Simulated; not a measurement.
# GaN monolayer under biaxial strain in the plane of the sheet, part 2 of 2

Wanted: the shifts of the zone-centre modes of GaN monolayer with strain.

DFT PBE, scalar-relativistic, plane waves, PAW; PAW set soft_1.

So far. Step 3 (Tight relaxation): The forces vanish by symmetry, within the tolerances set.

## (4) Zone-centre response at rest

The force constants come from the linear response of the density to a displacement.

The modes at rest are the reference of the series.

The input, input.yaml:

```yaml
crystal:
  lattice:
    - [3.2121250345, 0.0, 0.0]
    - [-1.6060625173, 2.78178188, 0.0]
    - [0.0, 0.0, 23.8]
  atoms:
    - { symbol: Ga, position: [0.3333333333, 0.6666666667, 0.4201680672] }
    - { symbol: "N", position: [0.6666666667, 0.3333333333, 0.4201680672] }
  periodic: [true, true, false]
kpoints:
  mp_grid: { grid: [9, 9, 1] }
hamiltonian:
  xc: pbe
  pseudopotentials: { kind: paw, paw: { folder: soft_1 } }
scf:
  occupations: { method: fixed }
output:
  eigenvalues: true
phonons:
  method: dfpt
```

Run with:

```console
dft run input.yaml --threads 4 --pin off --max-ram 16384MiB --backend cpu --events-out ev --progress --plain --runs-dir out
```

Numbers of over 12 decimals in the logs are rounded to 6 here.

What it wrote:

```text
Warning: crystal.symmetry: narrowed to the stabiliser of the run's FFT grids — unitary ops 12 → 6. A phonons.method: dfpt run fills in the rows of the dynamical matrix that it does not solve by its symmetry operations, which is exact only for operations that map its FFT grids onto themselves: filled in by any other, the frequencies could depend on the order in which like atoms are typed, or, by more than the grids' own error, on where the crystal sits among the grids' points. Excluded: 6 operations. The run can therefore solve more perturbations, solve them on more k-points, or both, and cost more. [rest of the remark cut]
[...]
Crystal: 2 atoms, lattice volume = 212.663 Å³
Basis set: ecut = 420 eV, 4207 PW (Γ), exchange–correlation on 48×48×320 points (8 copies of the dense FFT grid, shifted against one another)
Bands: 13, of which v1, the nominal top of the filled ones, is band 9 counted from 1 (8 counted from 0)
Symmetry: 12 space group operations
k-points: 25 of 81 (irreducible under 2 space group operations, time reversal used)
[...]
SCF iter   1: F=—  HF=-4170.025465 eV  |F-HF|=—  |Δ(HF+E_count)|=         —  Δρ=6.08e-2  dr2=1.02e1  ethr=3.10e-3  ⟨swp⟩=5.9  Hψ=1891  notcnv=0  defer=47
[...]
SCF iter  11: F=-4167.211814 eV  HF=-4167.211814 eV  |F-HF|=3.73e-11  |Δ(HF+E_count)|=   6.03e-9  Δρ=1.56e-7  dr2=2.48e-11  ethr=1.00e-12  ⟨swp⟩=15.3  Hψ=3658  notcnv=0
SCF 1 converged in 11 iterations: F = -4167.211814 eV  dr2 = 2.48e-11
[...]
DFPT response loops at Γ: preconditioner auto → none (the input reference at scf.mixing.eps_inf says where Resta's filter doesn't serve); β = 0.50; Broyden in place of MSR1
SCF converged after 11 iterations
Free energy (F): -4167.211814 eV
[...]
Internal energy: -4167.211814 eV  (E = F + TS)
E sigma→0 (E₀):  -4167.211814 eV
Fermi energy:    -5.293979 eV
[...]
--- Band table (eV; the first three rows and the last of 25) ---
  k-point 0: bands = [... 5 lower, -17.7568, -7.8617, -5.5925, -5.5925, -3.1385, -0.5275 (-0.5304°), -0.1463, 0.5902]
  k-point 1: bands = [... 5 lower, -17.6895, -7.6685, -6.5986, -5.8365, -2.4214, -0.3625 (-0.3645°), 0.1571, 0.7866]
  k-point 2: bands = [... 5 lower, -17.4703, -8.3582, -7.1262, -6.4018, -1.3748, -0.0088 (-0.0091°), 0.9270, 1.3386]
  k-point 24: bands = [... 5 lower, -16.7981, -10.2607, -8.1963, -5.9953, -0.0372, 0.6026, 2.7159, 2.8695]
  ° read free of the cell's end (the report's vacuum.weakly_bound_levels)
--- Phonons (Γ-DFPT): 4 representative perturbations + reference, on 25 of 81 k-points (Σ response iterations 22) ---
  ASR residual: 4.866e-4 → 0.000e0 eV/Å²; symmetrization residual: 4.208e-6 eV/Å²
  The last average, over the group as it would stand without the narrowing to the FFT grids, took up to 3.553e-15 eV/Å² of the zone centre's force constants
  ASR residual per site (eV/Å²): 4.87e-4 1.16e-4
  Γ frequencies (cm⁻¹): 0.00 0.00 0.00 284.11 701.68 701.68
  non-analytic LO–TO correction: not included (Born effective charges unavailable; polar crystals: no LO–TO splitting at Γ)
```

Run time: 5.6 s. Hardware: 4 threads of AMD EPYC 9R45, shared host; peak memory 0.73 GiB; 19 s of CPU time.

Reading the cycles: dr2 is the Hartree energy of the density residual (eV), the measure of convergence; HF is the Harris–Foulkes estimate of the energy, which meets the free energy F at convergence.

Numbers from this step:

```
sum-rule residual before enforcement                    : 4.87e-4 eV/Å²
point group                                             : -6m2
highest optical mode at the zone centre (no LO-TO term) : 701.7 cm⁻¹
lowest optical zone-centre mode                         : 284.1 cm⁻¹
```

Without the LO-TO term. Patterns of degenerate modes are one choice out of their space. Modes at Γ, with each element's share of the kinetic energy:

```
mode  frequency (cm⁻¹)  symmetry  Ga %  N %
   1               0.0  acoustic    83   17
   2               0.0  acoustic    83   17
   3               0.0  acoustic    83   17
   4             284.1      A2''    17   83
   5             701.7        E'    17   83
   6             701.7        E'    17   83
```

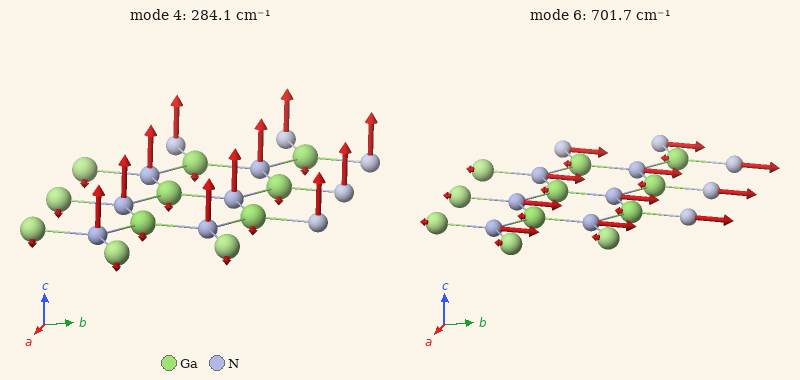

Displacement patterns of modes 4 and 6 at Γ; arrows are exaggerated. 3×2×1 cells are drawn. Some periodic images of atoms are drawn too.

Before it was imposed, the acoustic sum rule was missed by 4.9e-4 eV/Å². Small misses are needed for a sound result but don't prove that mesh and cutoff are converged. The lowest optical mode is real, 284 cm⁻¹.

## (5) Ground state of a member: biaxial strain of +5 % in the plane of the sheet

The cell takes a biaxial strain of +5 % in the plane of the sheet. The cell is held, and symmetry fixes the atoms.

input.yaml, the sections that differ from step 4:

```yaml
crystal:
  lattice:
    - [3.3727312862, 0.0, 0.0]
    - [-1.6863656431, 2.920870974, 0.0]
    - [0.0, 0.0, 23.8]
  atoms:
    - { symbol: Ga, position: [0.3333333333, 0.6666666667, 0.4201680672] }
    - { symbol: "N", position: [0.6666666667, 0.3333333333, 0.4201680672] }
  periodic: [true, true, false]
output:
  forces: true
  stress: true
  eigenvalues: true
# kpoints, hamiltonian, scf: as in step 4
# phonons: removed
```

What it wrote:

```text
[...]
Crystal: 2 atoms, lattice volume = 234.461 Å³
Basis set: ecut = 420 eV, 4603 PW (Γ), exchange–correlation on 48×48×320 points (8 copies of the dense FFT grid, shifted against one another)
Bands: 13, of which v1, the nominal top of the filled ones, is band 9 counted from 1 (8 counted from 0)
Symmetry: 12 space group operations
[...]
k-points: 12 of 81 (time reversal used)
[...]
SCF iter   1: F=—  HF=-4169.511936 eV  |F-HF|=—  |Δ(HF+E_count)|=         —  Δρ=5.55e-2  dr2=9.76e0  ethr=3.10e-3  ⟨swp⟩=5.4  Hψ=888  notcnv=0  defer=23
[...]
SCF iter   9: F=-4166.980516 eV  HF=-4166.980516 eV  |F-HF|=1.53e-8  |Δ(HF+E_count)|=   4.02e-7  Δρ=3.91e-6  dr2=1.82e-8  ethr=5.56e-10  ⟨swp⟩=12.8  Hψ=1274  notcnv=0
SCF 1 converged in 9 iterations: F = -4166.980516 eV  dr2 = 1.82e-8
[...]
SCF converged after 9 iterations
Free energy (F): -4166.980516 eV
[...]
Internal energy: -4166.980516 eV  (E = F + TS)
E sigma→0 (E₀):  -4166.980516 eV
Fermi energy:    -5.331052 eV
[...]
--- 2D stress c σ (N/m, compression-positive) ---
       -7.252277      -0.000000       0.000000
       -0.000000      -7.252277      -0.000000
        0.000000       0.000000       0.000000
  P = ½ c Tr σ = -7.2523 N/m
--- Band table (eV; the first three rows and the last of 12) ---
  k-point 0: bands = [... 5 lower, -18.0261, -7.4889, -5.9329, -5.9329, -4.1326, -0.6171 (-0.6189°), -0.3188, 0.5242]
  k-point 1: bands = [... 5 lower, -17.9449, -7.3247, -6.9765, -6.1303, -3.2643, -0.4987 (-0.4998°), -0.0648, 0.6892]
  k-point 2: bands = [... 5 lower, -17.6974, -8.5894, -6.8646, -6.5884, -2.1472, -0.2986 (-0.2987°), 0.6008, 1.1663]
  k-point 11: bands = [... 5 lower, -16.6419, -10.7563, -9.1596, -5.3311, -0.6997, 0.9058, 3.2021, 3.2872]
  ° read free of the cell's end (the report's vacuum.weakly_bound_levels)
```

Elapsed: 0.61 s, on 4 threads; peak memory 0.5 GiB; 2 s of CPU time.

This step gave:

```yaml
gap_on_the_k_mesh: 1.198 eV
area_per_atom: 4.926 Å²
```

The forces vanish by symmetry.

## (6) Modes of this member: biaxial strain of +5 % in the plane of the sheet

The zone-centre modes follow for biaxial strain of +5 % in the plane of the sheet.

Changes to input.yaml since step 5:

```diff
@@ -17,4 +17,4 @@
 output:
-  forces: true
-  stress: true
   eigenvalues: true
+phonons:
+  method: dfpt
```

What it wrote:

```text
[...]
Crystal: 2 atoms, lattice volume = 234.461 Å³
Basis set: ecut = 420 eV, 4603 PW (Γ), exchange–correlation on 48×48×320 points (8 copies of the dense FFT grid, shifted against one another)
Bands: 13, of which v1, the nominal top of the filled ones, is band 9 counted from 1 (8 counted from 0)
Symmetry: 12 space group operations
k-points: 25 of 81 (irreducible under 2 space group operations, time reversal used)
[...]
SCF iter   1: F=—  HF=-4169.511705 eV  |F-HF|=—  |Δ(HF+E_count)|=         —  Δρ=5.55e-2  dr2=9.76e0  ethr=3.10e-3  ⟨swp⟩=5.6  Hψ=1853  notcnv=0  defer=49
[...]
SCF iter  11: F=-4166.980516 eV  HF=-4166.980516 eV  |F-HF|=2.55e-11  |Δ(HF+E_count)|=  3.27e-10  Δρ=1.57e-7  dr2=3.34e-11  ethr=1.00e-12  ⟨swp⟩=14.6  Hψ=2912  notcnv=0
SCF 1 converged in 11 iterations: F = -4166.980516 eV  dr2 = 3.34e-11
[...]
SCF converged after 11 iterations
Free energy (F): -4166.980516 eV
[...]
Internal energy: -4166.980516 eV  (E = F + TS)
E sigma→0 (E₀):  -4166.980516 eV
Fermi energy:    -5.331207 eV
[...]
--- Band table (eV; the first three rows and the last of 25) ---
  k-point 0: bands = [... 5 lower, -18.0262, -7.4891, -5.9330, -5.9330, -4.1328, -0.6172 (-0.6190°), -0.3189, 0.5243]
  k-point 1: bands = [... 5 lower, -17.9449, -7.3249, -6.9767, -6.1304, -3.2644, -0.4988 (-0.4998°), -0.0648, 0.6893]
  k-point 2: bands = [... 5 lower, -17.6974, -8.5895, -6.8648, -6.5885, -2.1473, -0.2987 (-0.2988°), 0.6008, 1.1664]
  k-point 24: bands = [... 5 lower, -17.0780, -10.2567, -8.0805, -5.9123, -0.4925, -0.2747, 1.9868, 2.5608]
  ° read free of the cell's end (the report's vacuum.weakly_bound_levels)
[...]
ASR residual: 3.647e-4 → 0.000e0 eV/Å²; symmetrization residual: 5.120e-6 eV/Å²
[...]
ASR residual per site (eV/Å²): 3.57e-4 3.65e-4
  Γ frequencies (cm⁻¹): 0.00 0.00 0.00 296.26 544.13 544.13
[...]
```

It took 4.6 s on 4 threads; peak memory 0.76 GiB.

Numbers from this step:

| Quantity | Value |
| --- | --- |
| sum-rule residual before enforcement | 3.65e-4 eV/Å² |
| highest optical mode at the zone centre (no LO-TO term) | 544.1 cm⁻¹ |
| lowest optical zone-centre mode | 296.3 cm⁻¹ |

Without the LO-TO term. Patterns of degenerate modes are one choice out of their space. The modes at Γ (shares of kinetic energy by element, %):

```
mode  frequency (cm⁻¹)  symmetry  Ga %  N %
   1               0.0  acoustic    83   17
   2               0.0  acoustic    83   17
   3               0.0  acoustic    83   17
   4             296.3      A2''    17   83
   5             544.1        E'    17   83
   6             544.1        E'    17   83
```

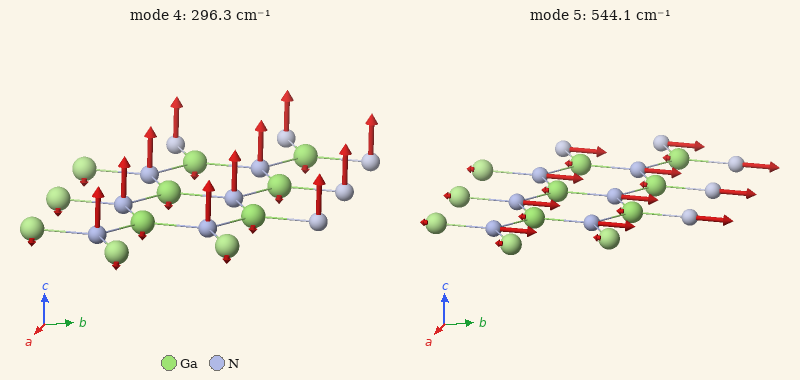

Displacement patterns of modes 4 and 5 at Γ; arrows are exaggerated. 3×2×1 cells are drawn. Some periodic images of atoms are drawn too.

The lowest optical mode is real, 296 cm⁻¹, and the highest lies at 544.1 cm⁻¹.

For the highest optical mode at the zone centre (no LO-TO term), step 4 gave 702 cm⁻¹; this run, with strain 5 %, gives 544 cm⁻¹ (-22 %).

## (7) Ground state of a member: biaxial strain of -3 % in the plane of the sheet

The cell takes a biaxial strain of -3 % in the plane of the sheet. The cell is held, and symmetry fixes the atoms.

input.yaml, the sections that differ from step 6:

```yaml
crystal:
  lattice:
    - [3.1157612835, 0.0, 0.0]
    - [-1.5578806417, 2.6983284236, 0.0]
    - [0.0, 0.0, 23.8]
  atoms:
    - { symbol: Ga, position: [0.3333333333, 0.6666666667, 0.4201680672] }
    - { symbol: "N", position: [0.6666666667, 0.3333333333, 0.4201680672] }
  periodic: [true, true, false]
output:
  forces: true
  stress: true
  eigenvalues: true
# kpoints, hamiltonian, scf: as in step 6
# phonons: removed
```

What it wrote:

```text
[...]
Crystal: 2 atoms, lattice volume = 200.095 Å³
Basis set: ecut = 420 eV, 3883 PW (Γ), exchange–correlation on 48×48×320 points (8 copies of the dense FFT grid, shifted against one another)
Bands: 13, of which v1, the nominal top of the filled ones, is band 9 counted from 1 (8 counted from 0)
Symmetry: 12 space group operations
[...]
k-points: 12 of 81 (time reversal used)
[...]
k-point 1: bands = [... 5 lower, -17.4831, -7.8994, -6.3110, -5.5865, -1.9824, -0.2985 (-0.3010°), 0.3239, 0.8368]
  k-point 2: bands = [... 5 lower, -17.2853, -8.1686, -7.2983, -6.2320, -0.9876, 0.1498 (0.1493°), 1.1442, 1.4471]
  k-point 11: bands = [... 5 lower, -15.9039, -10.8834, -9.7764, -5.2536, 0.0954, 2.8342, 3.8385, 4.5436]
  ° read free of the cell's end (the report's vacuum.weakly_bound_levels)
[key lines of the parts left out:]
SCF converged after 9 iterations
Free energy (F): -4167.102937 eV
Fermi energy:    -5.253563 eV
P = ½ c Tr σ = 7.0514 N/m
```

The job ended after 0.6 s (4 threads; peak memory 0.47 GiB; 1.8 s of CPU time).

This step gave:

```yaml
gap_on_the_k_mesh: 2.649 eV
area_per_atom: 4.204 Å²
```

The forces vanish by symmetry.

## (8) Modes of this member: biaxial strain of -3 % in the plane of the sheet

The zone-centre modes follow for biaxial strain of -3 % in the plane of the sheet.

Changes to input.yaml since step 7:

```diff
@@ -17,4 +17,4 @@
 output:
-  forces: true
-  stress: true
   eigenvalues: true
+phonons:
+  method: dfpt
```

What it wrote:

```text
[...]
Crystal: 2 atoms, lattice volume = 200.095 Å³
Basis set: ecut = 420 eV, 3883 PW (Γ), exchange–correlation on 48×48×320 points (8 copies of the dense FFT grid, shifted against one another)
Bands: 13, of which v1, the nominal top of the filled ones, is band 9 counted from 1 (8 counted from 0)
Symmetry: 12 space group operations
[...]
k-point 2: bands = [... 5 lower, -17.2853, -8.1686, -7.2982, -6.2320, -0.9876, 0.1498 (0.1493°), 1.1442, 1.4471]
  k-point 24: bands = [... 5 lower, -16.5901, -10.2337, -8.2449, -6.0407, 0.2605, 1.0568, 3.0766, 3.1488]
  ° read free of the cell's end (the report's vacuum.weakly_bound_levels)
[...]
ASR residual: 1.918e-4 → 0.000e0 eV/Å²; symmetrization residual: 8.464e-6 eV/Å²
[...]
ASR residual per site (eV/Å²): 1.92e-4 1.35e-4
  Γ frequencies (cm⁻¹): 0.00 0.00 0.00 250.08 810.73 810.73
[...]
[key lines of the parts left out:]
SCF converged after 11 iterations
Free energy (F): -4167.102937 eV
Fermi energy:    -5.253516 eV
```

Run time: 4.5 s. Hardware: 4 threads; peak memory 0.74 GiB; 15 s of CPU time.

This step gave:

```yaml
sum_rule_residual_before_enforcement: 1.92e-4 eV/Å²
highest_optical_mode_at_the_zone_centre_no_lo_to_term: 810.7 cm⁻¹
lowest_optical_zone_centre_mode: 250.1 cm⁻¹
```

Without the LO-TO term. Patterns of degenerate modes are one choice out of their space. Modes at Γ, with each element's share of the kinetic energy:

```
mode  frequency (cm⁻¹)  symmetry  Ga %  N %
   1               0.0  acoustic    83   17
   2               0.0  acoustic    83   17
   3               0.0  acoustic    83   17
   4             250.1      A2''    17   83
   5             810.7        E'    17   83
   6             810.7        E'    17   83
```

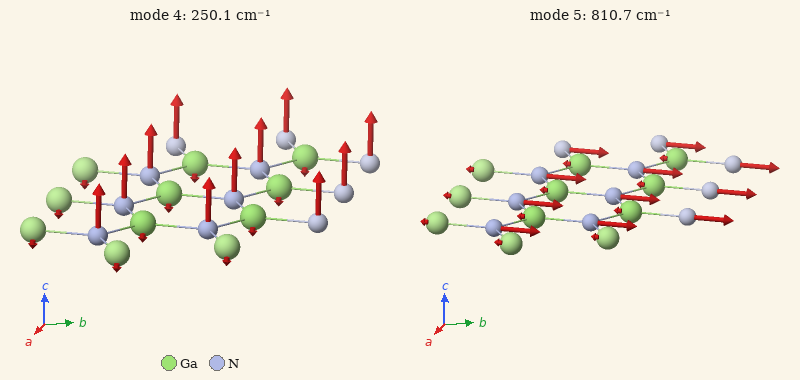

Displacement patterns of modes 4 and 5 at Γ; arrows are exaggerated. 3×2×1 cells are drawn. Some periodic images of atoms are drawn too.

The lowest optical mode is real, 250 cm⁻¹, and the highest lies at 810.7 cm⁻¹.

For the highest optical mode at the zone centre (no LO-TO term), step 4 gave 702 cm⁻¹; this run, with strain -3 %, gives 811 cm⁻¹ (+16 %).

## (9) All members side by side

The members are set side by side, also those not shown above.

Energies are extrapolated to zero smearing, and E0 is that at rest; the cell is clamped and the atoms are relaxed. State of the crystal along the series:

```
strain (%)  E - E0 (meV/atom)  gap on mesh (eV)
        -3              54.44             2.649
        -2              23.38             2.495
        -1               5.66              2.33
         0                  0             2.155
         1                5.3             1.973
         2              20.43             1.785
         3              44.48             1.592
         4              76.51             1.396
         5              115.7             1.198
```

Optical modes are counted from below at rest and tracked from member to member by their patterns, and modes that stay within 0.3 cm⁻¹ of each other stand once; labels, where given, are those at rest; the cell is clamped and the atoms are relaxed. Optical modes along the series:

```
strain (%)  optical mode 1 A2'' (cm⁻¹)  optical mode 2 E' (cm⁻¹)
        -3                       250.1                     810.7
        -2                       264.7                     773.1
        -1                       275.8                     736.7
         0                       284.1                     701.7
         1                       290.1                     667.9
         2                         294                     635.3
         3                       296.2                     603.8
         4                       296.9                     573.5
         5                       296.3                     544.1
```

Value and slope at zero strain of a cubic (a lower polynomial where under five rows exist) through the rows within 2 % of rest. Slopes at rest:

```
               mode  frequency (cm⁻¹)  shift per percent of strain (cm⁻¹)
optical mode 1 A2''             284.1                                7.05
  optical mode 2 E'             701.7                              -34.43
```

## (10) Outcome

```yaml
members: 9
highest_optical_mode_at_the_zone_centre_no_lo_to_term_at_rest: 701.7 cm⁻¹
optical_mode_1_a2_shift_per_percent: 7.05 cm⁻¹
optical_mode_2_e_shift_per_percent: -34.43 cm⁻¹
```

In words: Within 2 % of rest optical mode 1 A2'' bends away from a straight line, so a single slope holds only near rest. The fastest shift in the table of slopes is -34.4 cm⁻¹ for each percent (optical mode 2 E'). These are harmonic frequencies at zero temperature: anharmonic shifts, linewidths and thermal expansion are left out. The starting cell was built on a prototype and not taken from a measurement. Only the zone centre was solved, so an instability at another wavevector cannot show here. In a sheet the LO-TO splitting vanishes at the zone centre, so no such term is missing here.

[Logs are printed without paths, hosts, clocks, repeated set-up lines and the standing remarks that a program may print on its own settings, such as how far it seeks lower states.]

[Hosts, paths, dates, database ids (printed as entryN), source tags and the programs' standing remarks are cut or masked in the printed files.]
